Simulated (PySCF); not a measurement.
# ClGeH₄P: core binding energies at several levels of theory

Aim: compute the core binding energies of ClGeH₄P (`[PH2][GeH2][Cl]`) at several levels, and see how far they spread and what each costs.

Computed with PySCF 2.14.0, with density-fitted response routines of our own, on a single molecule in the gas phase. Atoms count from 0, in the outputs and in this text.

## (1) The molecule as given

7 atoms, charge 0, multiplicity 1; geometry from: GFN2-xTB. The atoms were then displaced at random by about 0.01 Å, so the start is not that level's minimum.

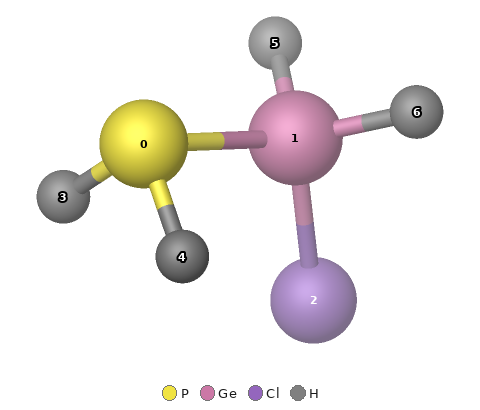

The starting geometry (phosphorus yellow, germanium pink, chlorine purple, hydrogen grey), atoms numbered; sticks join atoms by distance.

## (2) Geometry optimisation at PBE0-D3(BJ)/def2-SVP

The job: settings as JSON, then the geometry in Å.

```
{"job": {"xc": "PBE0", "basis": "def2-SVP", "d3": "d3bj", "grid": 1, "shake": 0.01, "kind": "geom"}, "charge": 0, "multiplicity": 1}
P      1.510610    -0.623420     0.301750
Ge    -0.777220    -0.208180     0.032200
Cl    -1.194200     1.745140    -0.697170
H      1.805540    -0.072510    -0.963530
H      1.678180     0.627330     0.903390
H     -1.439020    -1.147290    -0.953460
H     -1.549940    -0.350160     1.326890
```

The run is started by

```
$ OMP_NUM_THREADS=1 python probes_run.py task.json out
```

The driver reads the jobs from task.json and runs them one after another.

The program printed:

```text
step   0  E = -2879.94615830  max force = 0.015650
step   1  E = -2879.94868338  max force = 0.007000
step   2  E = -2879.94901136  max force = 0.002870
step   3  E = -2879.94903447  max force = 0.000617
step   4  E = -2879.94903389  max force = 0.000564
step   5  E = -2879.94903529  max force = 0.000607
step   6  E = -2879.94903856  max force = 0.000352
optimisation converged
```

Run time: 16 s. Hardware: 1 thread of Arm Neoverse V2, shared host; peak memory 0.36 GiB.

The steps of the relaxation:

```
step  energy from step 0 (eV)  largest force component (eV/Å)
   0                   0.0000                          0.8048
   1                  -0.0687                          0.3600
   2                  -0.0776                          0.1476
   3                  -0.0783                          0.0317
   4                  -0.0782                          0.0290
   5                  -0.0783                          0.0312
   6                  -0.0784                          0.0181
```

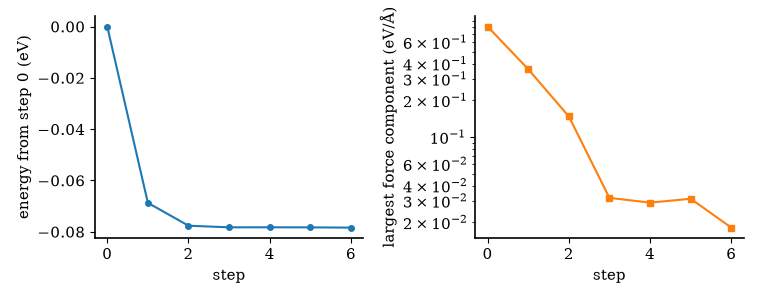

Energy and largest force along the relaxation.

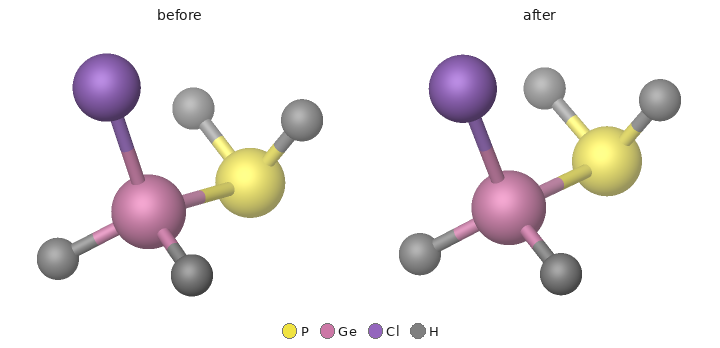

The geometry before (left) and after (right).

Distances of close pairs at the start and the end, largest changes first:

```
   bond  before (Å)  after (Å)  change (Å)
Ge1–Cl2       2.126      2.170      +0.044
  P0–H4       1.398      1.428      +0.030
 P0–Ge1       2.341      2.312      -0.028
 Ge1–H5       1.514      1.537      +0.023
 Ge1–H6       1.514      1.537      +0.022
  P0–H3       1.411      1.428      +0.017
```

The final coordinates are the input of the step that follows.

```
                         at the end point                value
rotational constants (GHz, main isotopes)  7.257, 2.145, 1.717
                        dipole moment (D)                 1.16
```

## (3) Core-electron binding energies: SCAN, X2C

The job: settings as JSON, then the geometry in Å.

```
{"job": {"kind": "xps"}, "charge": 0, "multiplicity": 1}
P      1.241866    -0.344972     0.075690
Ge    -1.058211    -0.173370    -0.090018
Cl    -1.662288     1.798876    -0.765353
H      1.452567     0.201486    -1.226798
H      1.366723     0.920672     0.725326
H     -1.590483    -1.180894    -1.121720
H     -1.709521    -0.381448     1.286419
```

Level: delta-SCF UKS SCAN, pcX-2 on the ionised atom, pcseg-1 elsewhere, spin-free X2C.

The program printed:

```text
ground state, core basis on atom 0 (P), 125 functions
  cycle   1  E = -2900.08929796  |g| = 2.98e-01
  cycle   2  E = -2900.06263246  |g| = 4.05e-01
  cycle   3  E = -2900.11464452  |g| = 4.56e-02
  cycle   4  E = -2900.11530776  |g| = 1.98e-02
  cycle   5  E = -2900.11542668  |g| = 4.10e-03
  cycle   6  E = -2900.11542532  |g| = 1.09e-03
  cycle   7  E = -2900.11542784  |g| = 4.34e-04
  E(ground) = -2900.24145692 Eh
hole in P 1s of atom 0
  cycle   1  E = -2819.93716888  |g| = 4.72e+00
  cycle   2  E = -2817.49216296  |g| = 2.78e+00
  cycle   3  E = -2814.46796989  |g| = 2.52e+00
  cycle   4  E = -2820.96748665  |g| = 4.19e-01
  cycle   5  E = -2820.88630892  |g| = 5.56e-01
  cycle   6  E = -2821.09143673  |g| = 4.19e-02
  cycle   7  E = -2821.09220239  |g| = 1.89e-02
  cycle   8  E = -2821.09241365  |g| = 4.05e-03
  cycle   9  E = -2821.09242545  |g| = 1.05e-03
  cycle  10  E = -2821.09242650  |g| = 3.75e-04
  E(ion) = -2821.21860891 Eh   <S^2> = 0.7520   hole on atom = 1.000   binding energy = 2150.321 eV
hole in P 2p of atom 0
  cycle   1  E = -2894.67503970  |g| = 1.38e+00
  cycle   2  E = -2892.40021171  |g| = 1.97e+00
  cycle   3  E = -2894.61875205  |g| = 7.23e-01
  cycle   4  E = -2895.06198456  |g| = 1.26e-01
  cycle   5  E = -2895.06594216  |g| = 6.98e-02
  cycle   6  E = -2895.06887180  |g| = 2.39e-02
  cycle   7  E = -2895.06916227  |g| = 8.76e-03
  cycle   8  E = -2895.06921795  |g| = 3.02e-03
  cycle   9  E = -2895.06922461  |g| = 6.33e-04
  cycle  10  E = -2895.06922517  |g| = 2.69e-04
  E(ion) = -2895.20576141 Eh   <S^2> = 0.7537   hole on atom = 1.002   binding energy = 137.028 eV
  2p3/2 = 136.792 eV   2p1/2 = 137.683 eV
ground state, core basis on atom 2 (Cl), 125 functions
  cycle   1  E = -2900.18664720  |g| = 4.87e-01
  cycle   2  E = -2900.18646486  |g| = 6.09e-02
  cycle   3  E = -2900.18588292  |g| = 6.33e-02
  cycle   4  E = -2900.18741248  |g| = 1.39e-02
  cycle   5  E = -2900.18746128  |g| = 2.96e-03
  cycle   6  E = -2900.18746721  |g| = 3.43e-04
  E(ground) = -2900.32724863 Eh
hole in Cl 1s of atom 2
  cycle   1  E = -2794.99593420  |g| = 5.47e+00
  cycle   2  E = -2795.24609540  |g| = 2.22e+00
  cycle   3  E = -2795.67369164  |g| = 9.48e-01
  cycle   4  E = -2796.11293803  |g| = 4.03e-01
  cycle   5  E = -2796.22520774  |g| = 1.80e-01
  cycle   6  E = -2796.24921005  |g| = 4.95e-02
  cycle   7  E = -2796.25050370  |g| = 1.55e-02
  cycle   8  E = -2796.25065815  |g| = 3.14e-03
  cycle   9  E = -2796.25066601  |g| = 4.71e-04
  E(ion) = -2796.39937145 Eh   <S^2> = 0.7521   hole on atom = 1.000   binding energy = 2828.022 eV
hole in Cl 2p of atom 2
  cycle   1  E = -2892.13220647  |g| = 1.70e+00
  cycle   2  E = -2891.93135461  |g| = 1.34e+00
  cycle   3  E = -2892.44609646  |g| = 4.38e-01
  cycle   4  E = -2892.57770650  |g| = 1.92e-01
  cycle   5  E = -2892.60495690  |g| = 4.89e-02
  cycle   6  E = -2892.60620430  |g| = 1.47e-02
  cycle   7  E = -2892.60633493  |g| = 4.17e-03
  cycle   8  E = -2892.60634904  |g| = 4.89e-04
  E(ion) = -2892.75595216 Eh   <S^2> = 0.7522   hole on atom = 1.001   binding energy = 206.025 eV
  2p3/2 = 205.441 eV   2p1/2 = 207.094 eV
```

Run time: 8.9 s. Hardware: 1 thread of Arm Neoverse V2, shared host; peak memory 0.37 GiB.

The holes in one table. −ε is the ground-state orbital energy:

```
       hole  stands for                   environment  ΔSCF (eV; 2p as the shell's mean)  −ε (eV)   ⟨S²⟩
  P1s on P0          P0  phosphorus bonded to Ge, 2 H                            2150.32   2093.2  0.752
  P2p on P0          P0  phosphorus bonded to Ge, 2 H                             137.09    126.2  0.754
Cl1s on Cl2         Cl2         chlorine bonded to Ge                            2828.02   2763.4  0.752
Cl2p on Cl2         Cl2         chlorine bonded to Ge                             205.99    193.2  0.752
```

With the spin-orbit splitting: P0 2p3/2 136.79, 2p1/2 137.68 eV; Cl2 2p3/2 205.44, 2p1/2 207.09 eV. The table gives each 2p level as the mean over the whole 2p shell (two parts 2p3/2, one part 2p1/2), which differs a little from the single hole in the log.

## (4) X-ray photoelectron lines: B3LYP, X2C

Same as in step 3 but for these lines:

```diff
@@ -1,2 +1,2 @@
-{"job": {"kind": "xps"}, "charge": 0, "multiplicity": 1}
+{"job": {"kind": "xps", "xc": "B3LYP"}, "charge": 0, "multiplicity": 1}
 P      1.241866    -0.344972     0.075690
```

With the program's defaults for keys left out, this is: delta-SCF UKS B3LYP, pcX-2 on the ionised atom, pcseg-1 elsewhere, spin-free X2C.

The program printed:

```text
ground state, core basis on atom 0 (P), 125 functions
  cycle   1  E = -2900.13192585  |g| = 2.89e-01
  cycle   2  E = -2900.11307519  |g| = 3.80e-01
  cycle   3  E = -2900.15932860  |g| = 2.29e-02
  cycle   4  E = -2900.15946009  |g| = 1.22e-02
  cycle   5  E = -2900.15950548  |g| = 2.67e-03
  cycle   6  E = -2900.15950422  |g| = 6.53e-04
  cycle   7  E = -2900.15950399  |g| = 1.21e-04
  E(ground) = -2900.16297989 Eh
hole in P 1s of atom 0
  cycle   1  E = -2820.05210537  |g| = 4.76e+00
  cycle   2  E = -2819.18233446  |g| = 2.52e+00
  cycle   3  E = -2818.41347580  |g| = 1.70e+00
  cycle   4  E = -2821.10073853  |g| = 3.84e-01
  cycle   5  E = -2821.15613731  |g| = 2.60e-01
  cycle   6  E = -2821.19840274  |g| = 6.34e-02
  cycle   7  E = -2821.20092515  |g| = 1.37e-02
  cycle   8  E = -2821.20103119  |g| = 3.27e-03
  cycle   9  E = -2821.20103771  |g| = 6.27e-04
  cycle  10  E = -2821.20103844  |g| = 2.16e-04
  E(ion) = -2821.20450848 Eh   <S^2> = 0.7519   hole on atom = 1.000   binding energy = 2148.569 eV
hole in P 2p of atom 0
  cycle   1  E = -2894.74428119  |g| = 1.37e+00
  cycle   2  E = -2894.54076656  |g| = 1.23e+00
  cycle   3  E = -2895.07202829  |g| = 2.78e-01
  cycle   4  E = -2895.12201941  |g| = 1.14e-01
  cycle   5  E = -2895.12971051  |g| = 3.97e-02
  cycle   6  E = -2895.13075101  |g| = 5.82e-03
  cycle   7  E = -2895.13077363  |g| = 1.70e-03
  cycle   8  E = -2895.13077521  |g| = 3.10e-04
  E(ion) = -2895.13430803 Eh   <S^2> = 0.7524   hole on atom = 1.002   binding energy = 136.837 eV
  2p3/2 = 136.601 eV   2p1/2 = 137.485 eV
ground state, core basis on atom 2 (Cl), 125 functions
  cycle   1  E = -2900.24912489  |g| = 2.63e-01
  cycle   2  E = -2900.24930100  |g| = 3.87e-02
  cycle   3  E = -2900.24935140  |g| = 2.01e-02
  cycle   4  E = -2900.24941575  |g| = 3.51e-03
  cycle   5  E = -2900.24942083  |g| = 5.76e-04
  cycle   6  E = -2900.24942012  |g| = 8.00e-05
  E(ground) = -2900.25285706 Eh
hole in Cl 1s of atom 2
  cycle   1  E = -2795.15236205  |g| = 5.52e+00
  cycle   2  E = -2795.64584717  |g| = 2.14e+00
  cycle   3  E = -2796.14657412  |g| = 7.14e-01
  cycle   4  E = -2796.35038461  |g| = 2.79e-01
  cycle   5  E = -2796.40438930  |g| = 9.98e-02
  cycle   6  E = -2796.41133713  |g| = 1.65e-02
  cycle   7  E = -2796.41147978  |g| = 5.35e-03
  cycle   8  E = -2796.41149805  |g| = 3.96e-04
  E(ion) = -2796.41490247 Eh   <S^2> = 0.7512   hole on atom = 1.000   binding energy = 2825.575 eV
hole in Cl 2p of atom 2
  cycle   1  E = -2892.21866037  |g| = 1.66e+00
  cycle   2  E = -2892.24012328  |g| = 1.23e+00
  cycle   3  E = -2892.64309150  |g| = 2.47e-01
  cycle   4  E = -2892.67769525  |g| = 1.33e-01
  cycle   5  E = -2892.69155436  |g| = 2.40e-02
  cycle   6  E = -2892.69184031  |g| = 4.84e-03
  cycle   7  E = -2892.69185543  |g| = 1.25e-03
  cycle   8  E = -2892.69185708  |g| = 1.72e-04
  E(ion) = -2892.69521842 Eh   <S^2> = 0.7524   hole on atom = 1.001   binding energy = 205.654 eV
  2p3/2 = 204.996 eV   2p1/2 = 206.647 eV
```

Wall time 14 s (1 thread of Arm Neoverse V2, shared host); peak memory 0.46 GiB.

Binding energies by hole, beside the orbital energy of the ground state; the difference holds orbital relaxation and, for a density functional, its self-interaction error:

```
       hole  stands for                   environment  ΔSCF (eV; 2p as the shell's mean)  −ε (eV)   ⟨S²⟩
  P1s on P0          P0  phosphorus bonded to Ge, 2 H                            2148.57   2102.7  0.752
  P2p on P0          P0  phosphorus bonded to Ge, 2 H                             136.90    128.5  0.752
Cl1s on Cl2         Cl2         chlorine bonded to Ge                            2825.57   2771.7  0.751
Cl2p on Cl2         Cl2         chlorine bonded to Ge                             205.55    195.9  0.752
```

With the spin-orbit splitting: P0 2p3/2 136.60, 2p1/2 137.49 eV; Cl2 2p3/2 205.00, 2p1/2 206.65 eV. The table gives each 2p level as the mean over the whole 2p shell (two parts 2p3/2, one part 2p1/2), which differs a little from the single hole in the log.

## (5) Core-electron binding energies: PBE0, X2C

Same as in step 4 but for these lines:

```diff
@@ -1,2 +1,2 @@
-{"job": {"kind": "xps", "xc": "B3LYP"}, "charge": 0, "multiplicity": 1}
+{"job": {"kind": "xps", "xc": "PBE0"}, "charge": 0, "multiplicity": 1}
 P      1.241866    -0.344972     0.075690
```

Method: delta-SCF UKS PBE0, pcX-2 on the ionised atom, pcseg-1 elsewhere, spin-free X2C.

The program printed:

```text
ground state, core basis on atom 0 (P), 125 functions
  cycle   1  E = -2899.49472805  |g| = 2.75e-01
  cycle   2  E = -2899.48515630  |g| = 3.27e-01
  cycle   3  E = -2899.51962964  |g| = 2.08e-02
  cycle   4  E = -2899.51974402  |g| = 9.69e-03
  cycle   5  E = -2899.51977123  |g| = 2.22e-03
  cycle   6  E = -2899.51977024  |g| = 4.25e-04
  E(ground) = -2899.52272353 Eh
hole in P 1s of atom 0
  cycle   1  E = -2819.43912039  |g| = 4.76e+00
  cycle   2  E = -2819.71162914  |g| = 2.03e+00
  cycle   3  E = -2820.22991472  |g| = 7.48e-01
  cycle   4  E = -2820.54491151  |g| = 2.50e-01
  cycle   5  E = -2820.58571071  |g| = 5.19e-02
  cycle   6  E = -2820.58718881  |g| = 2.12e-02
  cycle   7  E = -2820.58748303  |g| = 5.22e-03
  cycle   8  E = -2820.58749774  |g| = 4.93e-04
  E(ion) = -2820.59042679 Eh   <S^2> = 0.7519   hole on atom = 1.000   binding energy = 2147.857 eV
hole in P 2p of atom 0
  cycle   1  E = -2894.11413341  |g| = 1.36e+00
  cycle   2  E = -2894.09819782  |g| = 1.06e+00
  cycle   3  E = -2894.47183071  |g| = 1.95e-01
  cycle   4  E = -2894.49522840  |g| = 8.11e-02
  cycle   5  E = -2894.49931560  |g| = 2.51e-02
  cycle   6  E = -2894.49973061  |g| = 3.44e-03
  cycle   7  E = -2894.49973387  |g| = 9.90e-04
  cycle   8  E = -2894.49973569  |g| = 2.52e-04
  E(ion) = -2894.50271887 Eh   <S^2> = 0.7528   hole on atom = 1.002   binding energy = 136.601 eV
  2p3/2 = 136.364 eV   2p1/2 = 137.245 eV
ground state, core basis on atom 2 (Cl), 125 functions
  cycle   1  E = -2899.61069146  |g| = 3.24e-01
  cycle   2  E = -2899.61083192  |g| = 3.00e-02
  cycle   3  E = -2899.61085447  |g| = 1.70e-02
  cycle   4  E = -2899.61090192  |g| = 3.37e-03
  cycle   5  E = -2899.61090211  |g| = 5.18e-04
  cycle   6  E = -2899.61090520  |g| = 5.21e-05
  E(ground) = -2899.61359848 Eh
hole in Cl 1s of atom 2
  cycle   1  E = -2794.53468358  |g| = 5.51e+00
  cycle   2  E = -2795.15409162  |g| = 2.01e+00
  cycle   3  E = -2795.61695196  |g| = 5.94e-01
  cycle   4  E = -2795.75688147  |g| = 2.22e-01
  cycle   5  E = -2795.79136852  |g| = 7.08e-02
  cycle   6  E = -2795.79471739  |g| = 1.05e-02
  cycle   7  E = -2795.79478064  |g| = 3.67e-03
  cycle   8  E = -2795.79478886  |g| = 2.85e-04
  E(ion) = -2795.79744607 Eh   <S^2> = 0.7513   hole on atom = 1.000   binding energy = 2824.981 eV
hole in Cl 2p of atom 2
  cycle   1  E = -2891.58581163  |g| = 1.66e+00
  cycle   2  E = -2891.69083884  |g| = 1.13e+00
  cycle   3  E = -2892.02779395  |g| = 2.00e-01
  cycle   4  E = -2892.04984179  |g| = 1.10e-01
  cycle   5  E = -2892.05917126  |g| = 1.85e-02
  cycle   6  E = -2892.05934210  |g| = 3.52e-03
  cycle   7  E = -2892.05934986  |g| = 9.20e-04
  cycle   8  E = -2892.05935257  |g| = 1.39e-04
  E(ion) = -2892.06196114 Eh   <S^2> = 0.7528   hole on atom = 1.001   binding energy = 205.491 eV
  2p3/2 = 204.836 eV   2p1/2 = 206.483 eV
```

It took 13 s on 1 thread of Arm Neoverse V2, shared host; peak memory 0.46 GiB.

The holes in one table. −ε is the ground-state orbital energy:

```
       hole  stands for                   environment  ΔSCF (eV; 2p as the shell's mean)  −ε (eV)   ⟨S²⟩
  P1s on P0          P0  phosphorus bonded to Ge, 2 H                            2147.86   2106.9  0.752
  P2p on P0          P0  phosphorus bonded to Ge, 2 H                             136.66    129.4  0.753
Cl1s on Cl2         Cl2         chlorine bonded to Ge                            2824.98   2776.8  0.751
Cl2p on Cl2         Cl2         chlorine bonded to Ge                             205.38    197.2  0.753
```

With the spin-orbit splitting: P0 2p3/2 136.36, 2p1/2 137.25 eV; Cl2 2p3/2 204.84, 2p1/2 206.48 eV. The table gives each 2p level as the mean over the whole 2p shell (two parts 2p3/2, one part 2p1/2), which differs a little from the single hole in the log.

## (6) Core holes by ΔSCF: PBE, X2C

Same as in step 5 but for these lines:

```diff
@@ -1,2 +1,2 @@
-{"job": {"kind": "xps", "xc": "PBE0"}, "charge": 0, "multiplicity": 1}
+{"job": {"kind": "xps", "xc": "PBE"}, "charge": 0, "multiplicity": 1}
 P      1.241866    -0.344972     0.075690
```

Method: delta-SCF UKS PBE, pcX-2 on the ionised atom, pcseg-1 elsewhere, spin-free X2C.

The program printed:

```text
ground state, core basis on atom 0 (P), 125 functions
  cycle   1  E = -2899.38312372  |g| = 3.06e-01
  cycle   2  E = -2899.33551074  |g| = 4.85e-01
  cycle   3  E = -2899.41095384  |g| = 5.24e-02
  cycle   4  E = -2899.41180797  |g| = 2.44e-02
  cycle   5  E = -2899.41197298  |g| = 5.18e-03
  cycle   6  E = -2899.41197939  |g| = 2.16e-03
  cycle   7  E = -2899.41198204  |g| = 3.71e-04
  E(ground) = -2899.41602894 Eh
hole in P 1s of atom 0
  cycle   1  E = -2819.36960102  |g| = 4.79e+00
  cycle   2  E = -2815.33978176  |g| = 3.29e+00
  cycle   3  E = -2807.95158033  |g| = 3.32e+00
  cycle   4  E = -2820.37259792  |g| = 4.54e-01
  cycle   5  E = -2820.26865305  |g| = 6.20e-01
  cycle   6  E = -2820.52109218  |g| = 9.62e-02
  cycle   7  E = -2820.52576735  |g| = 3.70e-02
  cycle   8  E = -2820.52659332  |g| = 9.65e-03
  cycle   9  E = -2820.52665522  |g| = 1.81e-03
  cycle  10  E = -2820.52665749  |g| = 4.16e-04
  E(ion) = -2820.53068482 Eh   <S^2> = 0.7514   hole on atom = 1.000   binding energy = 2146.580 eV
hole in P 2p of atom 0
  cycle   1  E = -2894.01797344  |g| = 1.37e+00
  cycle   2  E = -2890.75705577  |g| = 2.32e+00
  cycle   3  E = -2893.88700727  |g| = 7.82e-01
  cycle   4  E = -2894.38627046  |g| = 2.00e-01
  cycle   5  E = -2894.40164023  |g| = 7.61e-02
  cycle   6  E = -2894.40584237  |g| = 2.54e-02
  cycle   7  E = -2894.40621783  |g| = 7.37e-03
  cycle   8  E = -2894.40624367  |g| = 4.29e-03
  cycle   9  E = -2894.40625411  |g| = 3.95e-04
  E(ion) = -2894.41035536 Eh   <S^2> = 0.7517   hole on atom = 1.002   binding energy = 136.211 eV
  2p3/2 = 135.981 eV   2p1/2 = 136.872 eV
ground state, core basis on atom 2 (Cl), 125 functions
  cycle   1  E = -2899.50365727  |g| = 4.13e-01
  cycle   2  E = -2899.50379275  |g| = 4.65e-02
  cycle   3  E = -2899.50378103  |g| = 3.38e-02
  cycle   4  E = -2899.50399783  |g| = 6.48e-03
  cycle   5  E = -2899.50401347  |g| = 9.84e-04
  cycle   6  E = -2899.50401405  |g| = 2.29e-04
  E(ground) = -2899.50776097 Eh
hole in Cl 1s of atom 2
  cycle   1  E = -2794.47289297  |g| = 5.56e+00
  cycle   2  E = -2794.38760800  |g| = 2.48e+00
  cycle   3  E = -2794.71932629  |g| = 1.29e+00
  cycle   4  E = -2795.61287337  |g| = 3.94e-01
  cycle   5  E = -2795.69435178  |g| = 2.39e-01
  cycle   6  E = -2795.73984875  |g| = 6.36e-02
  cycle   7  E = -2795.74204688  |g| = 1.94e-02
  cycle   8  E = -2795.74229460  |g| = 2.44e-03
  cycle   9  E = -2795.74229601  |g| = 6.65e-04
  cycle  10  E = -2795.74229835  |g| = 8.61e-05
  E(ion) = -2795.74600897 Eh   <S^2> = 0.7510   hole on atom = 1.000   binding energy = 2823.501 eV
hole in Cl 2p of atom 2
  cycle   1  E = -2891.49131174  |g| = 1.67e+00
  cycle   2  E = -2891.03966384  |g| = 1.53e+00
  cycle   3  E = -2891.75006282  |g| = 5.01e-01
  cycle   4  E = -2891.93126924  |g| = 2.16e-01
  cycle   5  E = -2891.96617012  |g| = 6.36e-02
  cycle   6  E = -2891.96825925  |g| = 1.63e-02
  cycle   7  E = -2891.96842535  |g| = 4.34e-03
  cycle   8  E = -2891.96843670  |g| = 6.39e-04
  cycle   9  E = -2891.96843833  |g| = 1.01e-04
  E(ion) = -2891.97209013 Eh   <S^2> = 0.7516   hole on atom = 1.001   binding energy = 205.056 eV
  2p3/2 = 204.369 eV   2p1/2 = 206.031 eV
```

Run time: 6.3 s. Hardware: 1 thread of Arm Neoverse V2, shared host; peak memory 0.46 GiB.

The holes in one table. −ε is the ground-state orbital energy:

```
       hole  stands for                   environment  ΔSCF (eV; 2p as the shell's mean)  −ε (eV)   ⟨S²⟩
  P1s on P0          P0  phosphorus bonded to Ge, 2 H                            2146.58   2081.9  0.751
  P2p on P0          P0  phosphorus bonded to Ge, 2 H                             136.28    123.3  0.752
Cl1s on Cl2         Cl2         chlorine bonded to Ge                            2823.50   2748.1  0.751
Cl2p on Cl2         Cl2         chlorine bonded to Ge                             204.92    189.9  0.752
```

With the spin-orbit splitting: P0 2p3/2 135.98, 2p1/2 136.87 eV; Cl2 2p3/2 204.37, 2p1/2 206.03 eV. The table gives each 2p level as the mean over the whole 2p shell (two parts 2p3/2, one part 2p1/2), which differs a little from the single hole in the log.

(Part 1 of 2 ends here.)
